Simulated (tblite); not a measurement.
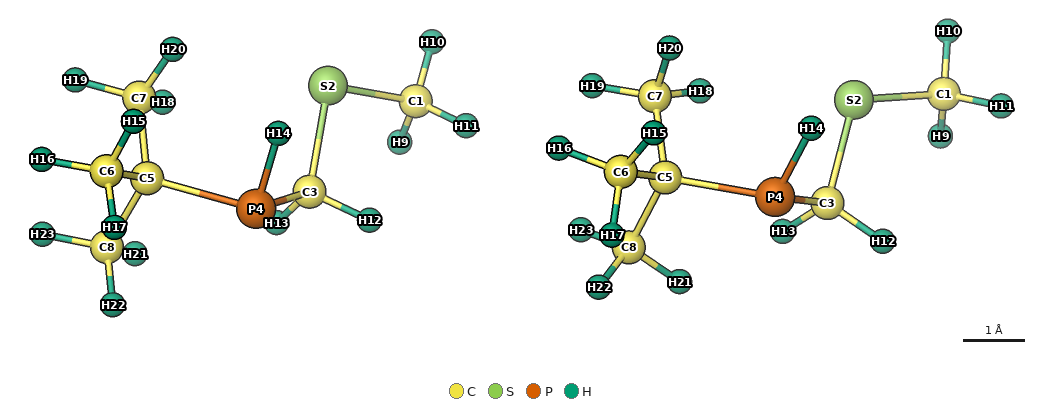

Two geometries of C6H15PS, drawn at one scale. One is the start of a relaxation, the other its converged end. Style: ball-and-stick. Shown at a tilt.

All numbers below come from tblite 0.8.0, GFN2-xTB geometry optimisation, gas phase. 

**Which geometry has the lower energy?**

The left one is the relaxed one. Over 94 geometry steps the energy falls by 1.222 eV. H21 moves most after the best rigid fit: 0.87 Å. Largest moves by element: H 0.87 Å, S 0.29 Å, C 0.25 Å, P 0.23 Å. Some distances before and after: P4–C5 1.837 → 1.889 Å, P4–H14 1.448 → 1.400 Å, C8–H22 1.125 → 1.089 Å, C5–C8 1.498 → 1.529 Å. Bond angles that change, for instance: C1–S2–C3 112.9° → 98.8°, C5–P4–H14 108.0° → 94.9°, C3–P4–H14 106.1° → 94.9°. Groups turn about C5–C8 by about 40°, C5–C7 by about 20°.

Time and hardware: the GFN2-xTB geometry optimisation behind this (23 atoms in its input) took 0.7 s of wall time on one thread of Arm Neoverse V2, with a peak memory of 0.18 GiB. The host was shared with other jobs.
